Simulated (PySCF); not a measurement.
# Excited-state calculation of CHBF2S

- system: CHBF2S, SMILES FB(F)C=S
- method: TDDFT wB97X-D/def2-SVPD, vertical, gas phase, core orbitals frozen in the response (PySCF 2.14.0)

The geometry comes from this level: PBE0-D3(BJ)/def2-SVP.

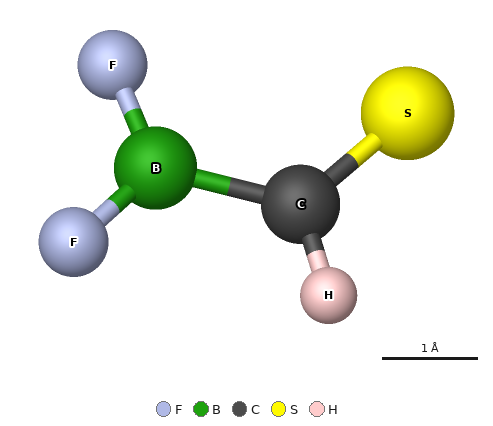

**Figure 1.** The structure (ball-and-stick view, seen at a tilt).

### Input file
```
{"job": {"kind": "uv", "xc": "wB97X-D", "basis": "def2-SVPD", "ip": true}, "charge": 0, "multiplicity": 1}
F      1.288336     1.275834     0.136856
B      0.778484     0.068738     0.153482
F      1.582749    -0.940648     0.421481
C     -0.745959    -0.191608    -0.138227
S     -1.767025     0.985695    -0.571676
H     -1.113229    -1.227544    -0.046635
```

The first line tells a small driver script what to run in PySCF; the rest is the geometry in Å.

Hardware: 1 CPU thread, shared host.

Command:
```bash
OMP_NUM_THREADS=1 python <driver script> task.json out
```

### Log
```
coarse grid: 6592 points
cycle   1  E = -660.9641001198  dE =  6.023e-01  |g| = 6.818e-01  |ddm| = 3.238e+00
cycle   2  E = -660.9242249760  dE =  3.988e-02  |g| = 8.708e-01  |ddm| = 1.339e+00
cycle   3  E = -661.0687649820  dE = -1.445e-01  |g| = 4.883e-02  |ddm| = 6.976e-01
cycle   4  E = -661.0692680957  dE = -5.031e-04  |g| = 3.600e-02  |ddm| = 9.643e-02
cycle   5  E = -661.0695893909  dE = -3.213e-04  |g| = 7.933e-03  |ddm| = 4.858e-02
cycle   6  E = -661.0696114021  dE = -2.201e-05  |g| = 2.198e-03  |ddm| = 1.191e-02
cycle   7  E = -661.0696139298  dE = -2.528e-06  |g| = 8.407e-04  |ddm| = 5.724e-03
final grid: 62744 points
cycle   8  E = -661.1376770213  dE = -8.628e-05  |g| = 5.385e-03  |ddm| = 1.085e-01
cycle   9  E = -661.1376794655  dE = -2.444e-06  |g| = 5.418e-03  |ddm| = 1.919e-02
cycle  10  E = -661.1376840145  dE = -4.549e-06  |g| = 5.983e-04  |ddm| = 3.801e-03
cycle  11  E = -661.1376841751  dE = -1.606e-07  |g| = 4.158e-04  |ddm| = 2.203e-03
cycle  12  E = -661.1376842260  dE = -5.091e-08  |g| = 1.254e-04  |ddm| = 9.048e-04
cycle  13  E = -661.1376842336  dE = -7.542e-09  |g| = 5.454e-05  |ddm| = 2.539e-04
cycle  14  E = -661.1376842350  dE = -1.402e-09  |g| = 6.528e-06  |ddm| = 1.600e-04
cycle  15  E = -661.1376842350  dE = -3.376e-11  |g| = 2.674e-06  |ddm| = 2.126e-05
```

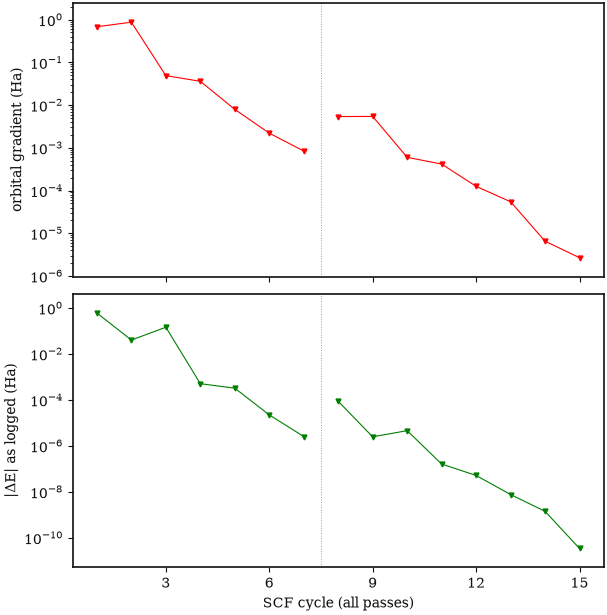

**Figure 2.** Convergence of the self-consistent field: orbital gradient and size of the energy change against the SCF cycle. The dotted line marks the change from a coarse to the final integration grid. The first 7 cycles use a coarse grid, the final grid takes over at cycle 8, and the field converges after 15 cycles in all.

```
converged SCF energy = -661.1376842350

Static polarisability (au): isotropic 45.499, principal 32.984 42.079 61.433

Singlet excitations
state   eV       nm        f      main configurations
  1   1.5853    782.1   0.00000   H->L 0.99
  2   5.8798    210.9   0.23028   H-1->L 0.92
  3   5.9030    210.0   0.00979   H-2->L 0.94
  4   6.5280    189.9   0.02598   H->L+1 0.81
  5   6.8882    180.0   0.00154   H-3->L 0.76, H->L+3 0.10
  6   7.0194    176.6   0.04151   H->L+2 0.82
  7   7.1467    173.5   0.00446   H->L+3 0.63, H->L+4 0.14, H-3->L 0.10
  8   7.6669    161.7   0.05798   H->L+4 0.70, H->L+3 0.09
  9   7.9369    156.2   0.00097   H->L+6 0.78, H->L+3 0.08
 10   8.1430    152.3   0.00029   H-4->L 0.85

Triplet excitations (Tamm-Dancoff, eV): 1.0399 3.0482 5.0635 6.3462
Vertical ionisation energy (delta-SCF) = 9.5713 eV
Vertical electron affinity (delta-SCF) = 1.5211 eV
```

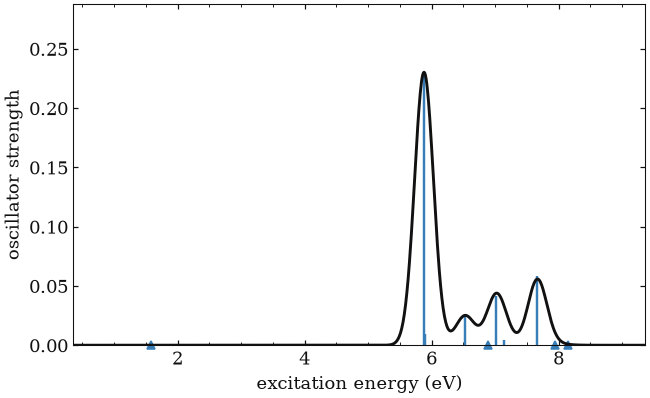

**Figure 3.** Computed excitations as sticks (degenerate states added up, dark ones marked on the axis), with a Gaussian envelope of 0.35 eV full width at half maximum, scaled to the tallest. Of the 10 states the lowest lies at 1.59 eV (f = 0.000); the strongest line is at 5.88 eV, or 211 nm (f = 0.230).

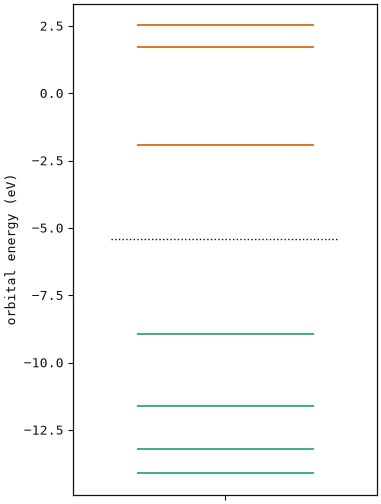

**Figure 4.** Orbital energies near the frontier; the dotted line parts filled from empty levels, and levels within 0.02 eV of each other stand side by side. Highest filled −8.95 eV, lowest empty −1.91 eV, 7.04 eV apart.

### Summary

```json
{"quantity": "outcome", "value": "converged"}
{"quantity": "total energy", "value": "−661.137684 hartree"}
{"quantity": "HOMO", "value": "−8.95 eV"}
{"quantity": "LUMO", "value": "−1.91 eV"}
{"quantity": "dipole moment", "value": "1.23 D"}
{"quantity": "mean polarisability", "value": "45.50 a.u."}
{"quantity": "vertical ionisation energy", "value": "9.57 eV"}
{"quantity": "vertical electron affinity", "value": "1.52 eV"}
{"quantity": "lowest singlet excitation", "value": "1.59 eV"}
{"quantity": "wall time", "value": "22 s"}
{"quantity": "peak memory", "value": "0.54 GiB"}
```

Hardware used: one thread of Arm Neoverse V1. The machine was shared with other jobs.
